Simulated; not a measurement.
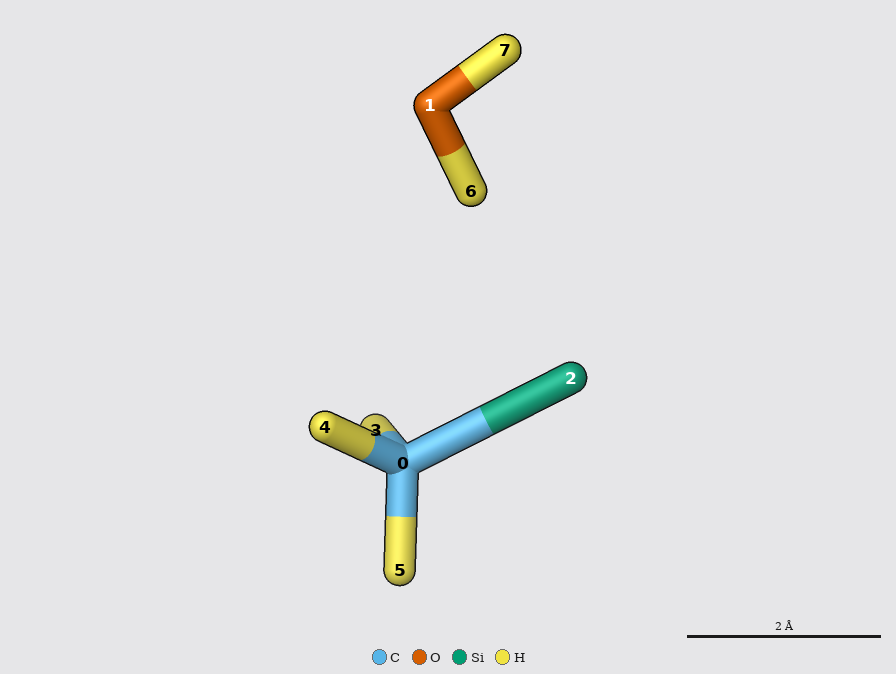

The picture shows the input geometry. Atoms are numbered from 0, in the order of the input.

Input:

```yaml
crystal:
  periodic: [false, false, false]
  atoms:
    - {symbol: C, position_ang: [-0.596841, 1.421239, -0.203347]}
    - {symbol: O, position_ang: [1.276402, -2.009769, -0.239717]}
    - {symbol: Si, position_ang: [-1.084278, 0.004722, 1.061669]}
    - {symbol: H, position_ang: [-1.234840, 1.089915, -1.065458]}
    - {symbol: H, position_ang: [0.444819, 1.424205, -0.595599]}
    - {symbol: H, position_ang: [-0.904167, 2.467950, 0.022023]}
    - {symbol: H, position_ang: [0.545900, -1.369649, 0.140447]}
    - {symbol: H, position_ang: [1.079325, -2.816539, 0.271467]}
basis:
  gaussian: {orbitals: def2-TZVPD}
total_charge: -1
hamiltonian: {xc: pbe0, dispersion: d4}
relax: {f_tol: 0.005, max_steps: 200}
```

It was started with:

```sh
dft run in.yaml --threads 2 --pin off --events-out ev --progress --plain --max-ram 4352MiB
```

What the program printed (its end):

```
mean field -11035.87085279 eV, -405.5607734582 hartree, gradient 2.7e-5 eV, S^2 0.000000; 3 other end points of the search recorded, 0 dependent functions left out
the calculation of the forces begins
reference -11035.87089397 eV, -405.5607749713 hartree; 17, 17 occupied and 148, 148 virtual orbitals, 909 factors
Total energy: -11035.97887919 eV, -405.5647433549 hartree
Atom 0 at    -0.624064     1.461582    -0.214280 Å, force     0.000035     0.004573    -0.001915 eV/Å
Atom 1 at     1.304081    -2.098584    -0.231483 Å, force    -0.002277     0.001242     0.001145 eV/Å
Atom 2 at    -1.101819     0.063095     1.044668 Å, force    -0.001862    -0.004892     0.003039 eV/Å
Atom 3 at    -1.256530     1.154577    -1.069233 Å, force     0.001018    -0.000510     0.000624 eV/Å
Atom 4 at     0.406677     1.459866    -0.587804 Å, force    -0.001345     0.000023    -0.000358 eV/Å
Atom 5 at    -0.920785     2.486579     0.037667 Å, force     0.001866     0.000094    -0.001097 eV/Å
Atom 6 at     0.615704    -1.445171     0.104925 Å, force     0.002995    -0.002747    -0.001427 eV/Å
Atom 7 at     1.103055    -2.869871     0.307025 Å, force    -0.000430     0.002215    -0.000010 eV/Å
Dipole moment:     0.284129     0.117624    -0.349659 e Å
```

The PBE0-D4/def2-TZVPD run behind this (8 atoms in its input) needed 36 s on 2 threads of Arm Neoverse V2. The host was shared, so the time is rough. The program was a development build.
